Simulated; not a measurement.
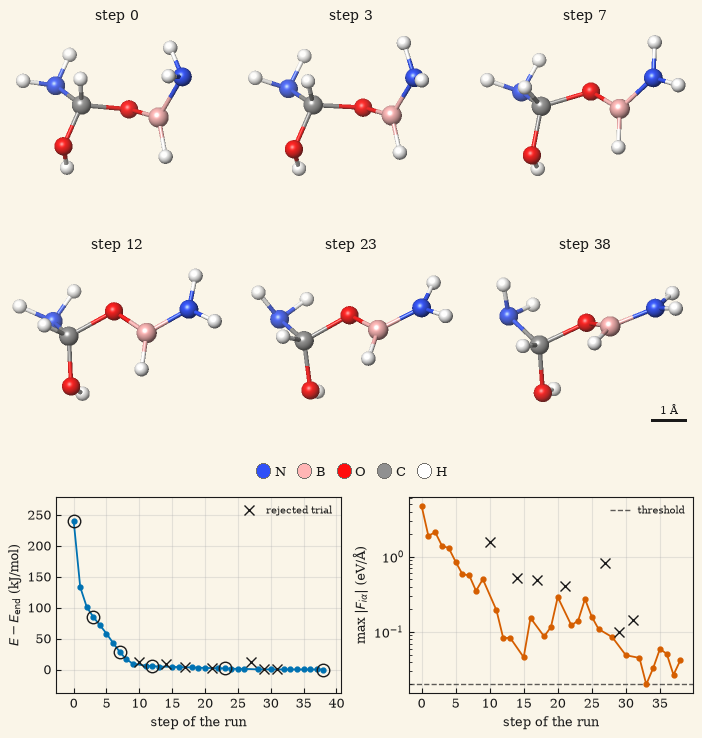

Frames of a relaxation of CH7BN2O2, marked on the history of the run. The picture is a ball-and-stick view, seen at a tilt.

The run prepares the start of a later molecular dynamics calculation, from a guessed geometry.

The calculation used an electronic-structure code, RKS BLYP/STO-3G. Set-up: no spin polarisation; force threshold 0.02 eV/Å; at most 40 steps.

Q: Describe the path.

A: The relaxation stopped without meeting its thresholds, so the last structure isn't shown to be converged. After 31 accepted moves (38 points after the start) the energy has fallen by 240.7 kJ/mol. Largest force component: 4.8 eV/Å at the start, 0.042 eV/Å at the end. The line search rejected the trial steps at points 10, 14, 17, 21, 27, 29, 31 of the run, counted from 0. An H atom moves most after the best rigid fit: 2.01 Å. Largest moves by element: H 2.01 Å, O 1.01 Å, B 0.91 Å, N 0.49 Å, C 0.43 Å. Some distances before and after: B–N 1.560 → 1.418 Å, C–O 1.358 → 1.465 Å, B–O 1.502 → 1.399 Å, H–N 1.010 → 1.078 Å. Bond angles that change, for instance: B–N–H 102.5° → 124.4°, B–N–H 106.6° → 123.1°, B–O–C 106.1° → 115.3°. Among other motions, groups turn about C–N by about 100°, B–O by about 90°, C–O by about 20°. The run took 38 s on 1 thread of AMD EPYC 9B45 (Zen 5), with other jobs on the host, peak memory 0.15 GiB. From step 0 to 3: an H atom moves most (0.57 Å), energy −155.9 kJ/mol. From step 3 to 7: an H atom moves most (0.71 Å), energy −56.2 kJ/mol. From step 7 to 12: an O atom moves most (0.52 Å), energy −23.2 kJ/mol. From step 12 to 23: H atoms move most (0.59 Å), energy −3.72 kJ/mol. From step 23 to 38: an H atom moves most (0.57 Å), energy −1.66 kJ/mol.

| step | E − E(0), kJ/mol | largest force component, eV/Å | note |
| --- | --- | --- | --- |
| 0 | 0.00 | 4.8004 |  |
| 1 | -107.43 | 1.9041 |  |
| 2 | -139.90 | 2.1298 |  |
| 3 | -155.95 | 1.4019 |  |
| 4 | -169.06 | 1.3074 |  |
| 5 | -182.68 | 0.8613 |  |
| 6 | -197.76 | 0.5871 |  |
| 7 | -212.13 | 0.5664 |  |
| 8 | -224.08 | 0.3524 |  |
| 9 | -231.23 | 0.5038 |  |
| 10 | -229.38 | 1.5711 | rejected |
| 11 | -234.64 | 0.1944 |  |
| 13 | -235.90 | 0.0838 |  |
| 14 | -231.38 | 0.5228 | rejected |
| 16 | -236.84 | 0.1535 |  |
| 17 | -236.03 | 0.4853 | rejected |
| 19 | -237.84 | 0.1161 |  |
| 20 | -238.13 | 0.2910 |  |
| 22 | -238.69 | 0.1223 |  |
| 23 | -239.05 | 0.1418 |  |
| 25 | -239.69 | 0.1592 |  |
| 26 | -239.69 | 0.1091 |  |
| 28 | -240.43 | 0.0853 |  |
| 29 | -240.40 | 0.1008 | rejected |
| 31 | -240.36 | 0.1432 | rejected |
| 32 | -240.59 | 0.0450 |  |
| 34 | -240.64 | 0.0327 |  |
| 35 | -240.66 | 0.0590 |  |
| 37 | -240.70 | 0.0268 |  |
| 38 | -240.71 | 0.0419 |  |

Limits of the set-up: STO-3G is a minimal basis, so the numbers are rough.
